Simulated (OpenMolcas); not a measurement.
# Run report: F₂, single-point calculation (part 1 of 4)

- system: F₂, SMILES FF
- method: HF/ANO-RCC-VTZP, UHF, DKH2 (OpenMolcas 26.06)

The geometry comes from this level: PBE0-D4/def2-TZVP.

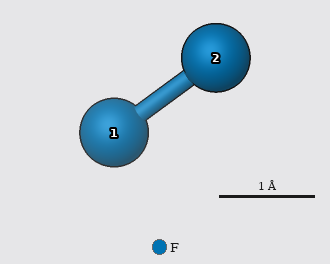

Fig. 1: The input geometry (ball-and-stick view, seen at an oblique angle; atoms are numbered from 1 in the order of the input). Bond lengths as drawn: F–F 1.38 Å.

**Input**
```
* F2 Hartree-Fock

&GATEWAY
  Coord
  2
  angstrom
  F       -0.583900       0.212400      -0.295000
  F        0.583900      -0.212400       0.295000
  Basis=ANO-RCC-VTZP
  Group=NoSym

&SEWARD

&SCF
  UHF
  Scramble=0.25
  PrOrbitals=0
```

Machine: 1 thread of Intel Xeon (Granite Rapids), 64 GiB of memory available, shared host.

Launch command:
```bash
export MOLCAS_MEM=1860
pymolcas step1.input > step1.log
```

**Log**
```
--- Start Module: gateway ---

                                              &GATEWAY

                       available to each process: 1.9 GB of memory, 1 thread

++    Symmetry information:
      ---------------------

                    Character Table for C1

                             E
                    a        1  x, y, xy, Rz, z, xz, Ry, yz, Rx, I
--

++    Basis set information:
      ----------------------

      Basis set label: F.ANO-RCC...4S3P2D1F.

      Electronic valence basis set:
      ------------------
      Associated Effective Charge   9.000000 au
      Associated Actual Charge      9.000000 au
      Nuclear Model: Point charge

      Shell  nPrim  nBasis  Cartesian Spherical Contaminant
         s      14       4        X
         p       9       3        X
         d       4       2                 X
         f       3       1                 X
--

++    Molecular structure info:
      -------------------------

                    ************************************************
                    **** Cartesian Coordinates / bohr, angstrom ****
                    ************************************************

     Center  Label                x              y              z                     x              y              z
        1      F1              -1.103411       0.401378      -0.557469             -0.583900       0.212400      -0.295000
        2      F2               1.103411      -0.401378       0.557469              0.583900      -0.212400       0.295000
--

            Nuclear Potential Energy             31.15945074 au

--- Stop Module: gateway /rc=_RC_ALL_IS_WELL_ ---

--- Start Module: seward ---

                                              &SEWARD

                       available to each process: 1.9 GB of memory, 1 thread

               SEWARD will generate:
                  Multipole Moment integrals up to order  2
                  Kinetic Energy integrals
                  Nuclear Attraction integrals (point charge)
                  One-Electron Hamiltonian integrals
                  Velocity integrals
                  Relativistic Douglas-Kroll-Hess integrals:
                    - Parametrization         : EXP
                    - DKH order of Hamiltonian: 2
                    - DKH order of Properties : 0
                         - multipole moment operators
                         - electric potential operators
                         - contact operators
                  Orbital angular momentum around (  0.0000   0.0000   0.0000 )
                  Velocity quadrupole around (  0.0000   0.0000   0.0000 )
                  Atomic mean-field integrals
                  Two-Electron Repulsion integrals

                   Integrals are discarded if absolute value <: 1.00E-14
                   Integral cutoff threshold is set to       <: 1.00E-16

            Nuclear Potential Energy             31.15945074 au

      Basis set specifications :
      Symmetry species         a
      Basis functions           60

--- Stop Module: seward /rc=_RC_ALL_IS_WELL_ ---
--- Module seward spent 1 second ---

--- Start Module: scf ---

                                                &SCF

                       available to each process: 1.9 GB of memory, 1 thread

++    Input section:
      --------------

      Header of the integral files:

      Cartesian coordinates in angstrom:
      -----------------------------------------------------
      No.  Label        X            Y            Z
      -----------------------------------------------------
       1   F1        -0.58390000   0.21240000  -0.29500000
       2   F2         0.58390000  -0.21240000   0.29500000
      -----------------------------------------------------
      Nuclear repulsion energy =   31.15945074
--

++    Orbital specifications:
      -----------------------

      Symmetry species               1
                                     a
      Frozen orbitals                0
      Occupied orbitals alpha        9
      Occupied orbitals beta         9
      Secondary orbitals alpha      51
      Secondary orbitals beta       51
      Deleted orbitals               0
      Total number of orbitals      60
      Number of basis functions     60
--

      Molecular charge                           0.000

++    Optimization specifications:
      ----------------------------

      SCF Algorithm: Conventional USCF
      D(i)-D(i-1) density differences are used
      Number of density matrices in core                 5
      Maximum number of NDDO SCF iterations            400
      Maximum number of HF SCF iterations              400
      Threshold for SCF energy change             1.00E-09
      Threshold for density matrix                1.00E-04
      Threshold for Fock matrix                   1.50E-04
      Threshold for linear dependence             1.00E-09
      Threshold at which DIIS is turned on        1.50E-01
      Maximum depth in the DIIS procedure                5
      Maximum depth in the BFGS Hessian update          30
      Threshold at which QNR/C2DIIS is turned on  7.50E-02
      Threshold for Norm(delta) (QNR/C2DIIS)      1.00E-03
      All orbitals punched on: UHFORB
--

      Input vectors read from INPORB
      Orbital file label: *Guess orbitals
      Start orbitals are scrambled in order to introduce symmetry breaking

++ Convergence information
                               UHF SCF        iterations: Energy and convergence statistics

Iter     Tot. SCF        One-elec.       Two-elec.     Energy      Max Dij or  Max Fij      DNorm      TNorm      AccCon     Time
         Energy          Energy          Energy        Change      Delta Norm                                                in Sec.
   1  -198.853911149  -339.152548895   109.139187006   0.00E+00    5.86E-01*   1.18E-01*    6.28E+00   8.34E+01   None         0.
   2  -195.321160264  -329.366918297   102.886307292   3.53E+00*   1.55E-01*   4.31E-01*    6.27E+00   8.11E+01   EDIIS        0.
   3  -198.941458548  -340.841020141   110.740110852  -3.62E+00*   4.05E-02*   3.33E-02*    6.73E-01   8.40E+01   EDIIS        0.
   4  -198.947118696  -340.231770471   110.125201035  -5.66E-03*   3.20E-02*   9.56E-03*    1.84E-01   8.38E+01   c2DIIS       0.
   5  -198.948005582  -340.463612787   110.356156464  -8.87E-04*   3.04E-02*   9.57E-03*    7.78E-02   8.39E+01   QNRc2DIIS    0.
   6  -198.948364457  -340.401901803   110.294086605  -3.59E-04*   1.08E-01*   7.74E-03*    5.51E-02   8.39E+01   QNRc2DIIS    0.
   7  -198.949013839  -340.394736112   110.286271533  -6.49E-04*   3.80E-02*   3.18E-03*    1.96E-01   8.39E+01   QNRc2DIIS    0.
   8  -198.949149634  -340.402663714   110.294063340  -1.36E-04*   4.95E-02*   3.30E-03*    6.86E-02   8.39E+01   QNRc2DIIS    0.
   9  -198.949296526  -340.424372287   110.315625020  -1.47E-04*   1.76E-02*   2.00E-03*    8.84E-02   8.39E+01   QNRc2DIIS    0.
  10  -198.949320764  -340.427125069   110.318353564  -2.42E-05*   2.06E-02*   1.24E-03*    3.20E-02   8.39E+01   QNRc2DIIS    0.
  11  -198.949343438  -340.420763234   110.311969055  -2.27E-05*   1.60E-03*   1.82E-04*    3.75E-02   8.39E+01   QNRc2DIIS    0.
  12  -198.949343861  -340.420043454   110.311248852  -4.23E-07*   3.21E-03*   2.70E-04*    2.72E-03   8.39E+01   QNRc2DIIS    0.
  13  -198.949344948  -340.419703963   110.310908274  -1.09E-06*   1.78E-02*   2.95E-04*    4.90E-03   8.39E+01   QNRc2DIIS    0.
  14  -198.949348255  -340.418169958   110.309370962  -3.31E-06*   3.08E-02*   7.31E-04*    2.71E-02   8.39E+01   QNRc2DIIS    0.
  15  -198.949361222  -340.416498917   110.307686954  -1.30E-05*   6.30E-02*   1.62E-03*    4.65E-02   8.39E+01   QNRc2DIIS    0.
  16  -198.949341460  -340.420315069   110.311522868   1.98E-05*   1.58E-03*   8.63E-05     9.51E-02   8.39E+01   QNRc2DIIS    0.
  17  -198.949341461  -340.420210504   110.311418303  -1.79E-10    5.64E-04    2.97E-05     2.37E-03   8.39E+01   QNRc2DIIS    0.

       Convergence after  17 Iterations
--

 *****************************************************************************************************************************
 *                                             SCF/KS-DFT Program, Final results                                             *
 *                                                       Final Results                                                       *
 *****************************************************************************************************************************

::    Total SCF energy                               -198.9493414605
      One-electron energy                            -340.4202105043
      Two-electron energy                             110.3114183030
      Nuclear repulsion energy                         31.1594507408
      Kinetic energy (interpolated)                   199.9676028222
      Virial theorem                                    0.9949078683
      Total spin, S(S+1)                                0.0000001848
      Total spin, S                                     0.0000001848
      Max non-diagonal density matrix element           0.0003451154
      Max non-diagonal Fock matrix element              0.0001329157

      No orbitals printed

++    Static properties:
      ------------------

      LoProp Charges per center

                   F1       F2
      Nuclear      9.0000   9.0000
      Electronic  -9.0000  -9.0000

      Total       -0.0000   0.0000
--

      No orbitals printed

++    Molecular charges:
      ------------------

      Mulliken charges per centre
      ---------------------------

                            F1                      F2
                     alpha        beta       alpha        beta
      Total        4.5002      4.4998      4.4998      4.5002
      Total              9.0000                  9.0000

      Charge           -0.0000                  0.0000

      Total electronic charge=   18.000000

      Total            charge=   -0.000000
--

++    Static properties:
      ------------------

      LoProp Charges per center

                   F1       F2
      Nuclear      9.0000   9.0000
      Electronic  -9.0000  -9.0000

      Total       -0.0000   0.0000
--

++    Natural Bond Order analysis
      ---------------------------
      Based on LoProp computed density
      -------------------------------------------------------------------------------------
      Atom A       Atom B       Bond Order
      -------------------------------------------------------------------------------------
      NBO located      1.000 non-bonded electrons on atom F1
      NBO located      1.004 non-bonded electrons on atom F1
      NBO located      1.000 non-bonded electrons on atom F2
      NBO located      1.004 non-bonded electrons on atom F2
      The remaining    5.007 electrons are to be considered as diffuse
--

++    Molecular orbitals:
      -------------------

      Title: Natural orbitals

      Molecular orbitals for symmetry species 1: a

          Orbital            1         2         3         4         5         6         7         8         9        10
          Energy          -26.4513  -26.4510   -1.7767   -1.4908   -0.8185   -0.8163   -0.6588   -0.6601   -0.7753    0.1635
          Occ. No.          2.0000    2.0000    2.0000    2.0000    2.0000    2.0000    2.0000    2.0000    2.0000    0.0000

        1 F1     1s         0.6718   -0.7405   -0.0041   -0.0087   -0.0001    0.0030   -0.0001    0.0017   -0.0147    0.0270
        2 F1     2s        -0.0021    0.0045    0.6523   -0.7529   -0.0008    0.0502   -0.0015    0.0234   -0.1519    0.3388
        3 F1     3s        -0.0002    0.0017   -0.0089   -0.0132   -0.0002    0.0063   -0.0002    0.0035   -0.0308    0.0446
        4 F1     4s        -0.0001    0.0005   -0.0032   -0.0026   -0.0001    0.0022   -0.0001    0.0012   -0.0108    0.0085
        5 F1     2px        0.0004    0.0010    0.0162    0.0745   -0.1649    0.1878   -0.1915    0.2838    0.6370    0.7218
        6 F1     3px       -0.0002    0.0012   -0.0101   -0.0139    0.0080   -0.0103   -0.0009    0.0039   -0.0241   -0.0444
        7 F1     4px        0.0003   -0.0007   -0.0025    0.0001    0.0032   -0.0024    0.0021   -0.0018   -0.0190   -0.0170
        8 F1     2py       -0.0002   -0.0003   -0.0269   -0.0238    0.3167    0.5698    0.3539    0.6419   -0.0169   -0.2648
        9 F1     3py        0.0001   -0.0004    0.0043    0.0049   -0.0152   -0.0274    0.0015    0.0019    0.0028   -0.0217
       10 F1     4py       -0.0001    0.0003    0.0013   -0.0001   -0.0063   -0.0119   -0.0039   -0.0076    0.0034    0.0012
       11 F1     2pz        0.0002    0.0005    0.0213    0.0365    0.5624   -0.2643    0.6441   -0.2678    0.1911    0.3662
       12 F1     3pz       -0.0001    0.0006   -0.0055   -0.0070   -0.0270    0.0124    0.0025    0.0001   -0.0086   -0.0016
       13 F1     4pz        0.0002   -0.0004   -0.0015    0.0001   -0.0112    0.0060   -0.0072    0.0036   -0.0075   -0.0061
       14 F1     3d2-       0.0001   -0.0004   -0.0056   -0.0034    0.0081    0.0123   -0.0011    0.0004   -0.0136    0.0023
       15 F1     4d2-      -0.0000   -0.0002   -0.0013   -0.0002    0.0017    0.0026   -0.0006   -0.0003   -0.0030    0.0011
       16 F1     3d1-       0.0000   -0.0002   -0.0029   -0.0017   -0.0010    0.0091    0.0001   -0.0002   -0.0063    0.0028
       17 F1     4d1-      -0.0000   -0.0001   -0.0007   -0.0001   -0.0002    0.0019    0.0001   -0.0004   -0.0014    0.0011
       18 F1     3d0        0.0000   -0.0002   -0.0026   -0.0017    0.0106   -0.0025   -0.0014    0.0014   -0.0084    0.0012
       19 F1     4d0       -0.0000   -0.0001   -0.0006   -0.0001    0.0022   -0.0005   -0.0008    0.0005   -0.0018    0.0012
       20 F1     3d1+      -0.0001    0.0006    0.0075    0.0047    0.0104   -0.0056   -0.0012   -0.0022    0.0210   -0.0024
       21 F1     4d1+       0.0000    0.0003    0.0018    0.0004    0.0022   -0.0012   -0.0007   -0.0004    0.0046   -0.0019
       22 F1     3d2+      -0.0001    0.0005    0.0062    0.0041   -0.0010    0.0071    0.0003   -0.0036    0.0204    0.0001
       23 F1     4d2+       0.0000    0.0002    0.0015    0.0003   -0.0002    0.0015    0.0001   -0.0012    0.0043   -0.0016
       24 F1     4f3-      -0.0000   -0.0001   -0.0021   -0.0005    0.0025    0.0024    0.0006    0.0008   -0.0038   -0.0033
       25 F1     4f2-      -0.0000   -0.0001   -0.0019   -0.0004   -0.0001    0.0037   -0.0001    0.0011   -0.0029   -0.0013
       26 F1     4f1-       0.0000    0.0000    0.0000    0.0000   -0.0017    0.0005   -0.0004    0.0001    0.0003    0.0007
       27 F1     4f0       -0.0000   -0.0001   -0.0019   -0.0004   -0.0003    0.0008   -0.0001    0.0004   -0.0036   -0.0037
       28 F1     4f1+      -0.0000   -0.0000   -0.0001   -0.0000    0.0047   -0.0017    0.0012   -0.0004   -0.0008   -0.0019
       29 F1     4f2+       0.0000    0.0001    0.0021    0.0005    0.0023    0.0008    0.0006   -0.0001    0.0046    0.0055
       30 F1     4f3+       0.0000    0.0000    0.0011    0.0003    0.0006    0.0036    0.0001    0.0008    0.0034    0.0059
       31 F2     1s         0.7407    0.6715   -0.0042    0.0085   -0.0001    0.0029   -0.0001    0.0017   -0.0149   -0.0262
       32 F2     2s        -0.0026   -0.0043    0.6548    0.7489   -0.0020    0.0444   -0.0018    0.0252   -0.1619   -0.3337
       33 F2     3s        -0.0003   -0.0017   -0.0088    0.0129   -0.0002    0.0062   -0.0002    0.0035   -0.0310   -0.0730
       34 F2     4s        -0.0002   -0.0005   -0.0032    0.0025   -0.0001    0.0022   -0.0001    0.0012   -0.0108   -0.0158
       35 F2     2px       -0.0003    0.0010   -0.0299    0.0686   -0.1708    0.4170    0.1915   -0.2905   -0.5113    0.7228
       36 F2     3px        0.0003    0.0012    0.0107   -0.0137    0.0082   -0.0186    0.0009   -0.0036    0.0182   -0.0291
       37 F2     4px       -0.0004   -0.0007    0.0028    0.0003    0.0034   -0.0096   -0.0021    0.0020    0.0165   -0.0225
       38 F2     2py        0.0001   -0.0003    0.0032   -0.0211    0.3183    0.5042   -0.3544   -0.6535    0.2349   -0.2560
       39 F2     3py       -0.0001   -0.0004   -0.0032    0.0048   -0.0153   -0.0243   -0.0015   -0.0013   -0.0133    0.0127
       40 F2     4py        0.0001    0.0002   -0.0008   -0.0002   -0.0063   -0.0095    0.0039    0.0078   -0.0077    0.0072
       41 F2     2pz       -0.0001    0.0005   -0.0108    0.0329    0.5589   -0.1611   -0.6446    0.2731   -0.2853    0.3612
       42 F2     3pz        0.0001    0.0006    0.0050   -0.0068   -0.0269    0.0081   -0.0025   -0.0004    0.0132   -0.0177
       43 F2     4pz       -0.0002   -0.0003    0.0013    0.0002   -0.0111    0.0025    0.0072   -0.0037    0.0093   -0.0112
       44 F2     3d2-       0.0001    0.0004   -0.0052    0.0032   -0.0083   -0.0062   -0.0011    0.0006   -0.0174   -0.0020
       45 F2     4d2-       0.0000    0.0002   -0.0012    0.0002   -0.0018   -0.0013   -0.0006   -0.0003   -0.0038   -0.0015
       46 F2     3d1-       0.0001    0.0002   -0.0025    0.0016    0.0009   -0.0060    0.0001   -0.0000   -0.0094    0.0013
       47 F2     4d1-       0.0000    0.0001   -0.0006    0.0001    0.0002   -0.0013    0.0001   -0.0003   -0.0021    0.0001
       48 F2     3d0        0.0001    0.0002   -0.0028    0.0016   -0.0106    0.0055   -0.0014    0.0013   -0.0066    0.0003
       49 F2     4d0        0.0000    0.0001   -0.0006    0.0001   -0.0023    0.0012   -0.0007    0.0004   -0.0014    0.0004
       50 F2     3d1+      -0.0002   -0.0005    0.0074   -0.0045   -0.0102   -0.0030   -0.0012   -0.0023    0.0217    0.0012
       51 F2     4d1+      -0.0000   -0.0003    0.0017   -0.0003   -0.0022   -0.0006   -0.0007   -0.0004    0.0047    0.0005
       52 F2     3d2+      -0.0001   -0.0005    0.0067   -0.0039    0.0012   -0.0144    0.0003   -0.0033    0.0160    0.0025
       53 F2     4d2+      -0.0000   -0.0002    0.0016   -0.0003    0.0003   -0.0031    0.0001   -0.0012    0.0034    0.0003
       54 F2     4f3-      -0.0000   -0.0001    0.0021   -0.0004    0.0025    0.0007   -0.0006   -0.0009    0.0044   -0.0051
       55 F2     4f2-      -0.0000   -0.0001    0.0017   -0.0004   -0.0001    0.0023    0.0001   -0.0012    0.0041   -0.0061
       56 F2     4f1-       0.0000    0.0000   -0.0001    0.0000   -0.0017    0.0006    0.0004   -0.0001   -0.0000   -0.0004
       57 F2     4f0       -0.0000   -0.0001    0.0018   -0.0004   -0.0002   -0.0006    0.0001   -0.0004    0.0037   -0.0042
       58 F2     4f1+      -0.0000   -0.0000    0.0002   -0.0000    0.0047   -0.0019   -0.0012    0.0004    0.0000    0.0006
       59 F2     4f2+       0.0000    0.0001   -0.0022    0.0004    0.0022    0.0025   -0.0006    0.0000   -0.0040    0.0030
       60 F2     4f3+       0.0000    0.0000   -0.0013    0.0003    0.0005    0.0046   -0.0001   -0.0008   -0.0017   -0.0005
```

Timing: the OpenMolcas run behind this (2 atoms in its input) took 2.8 s (wall time) on one thread of Intel Xeon 6975P-C (Granite Rapids). The machine was shared with other jobs.
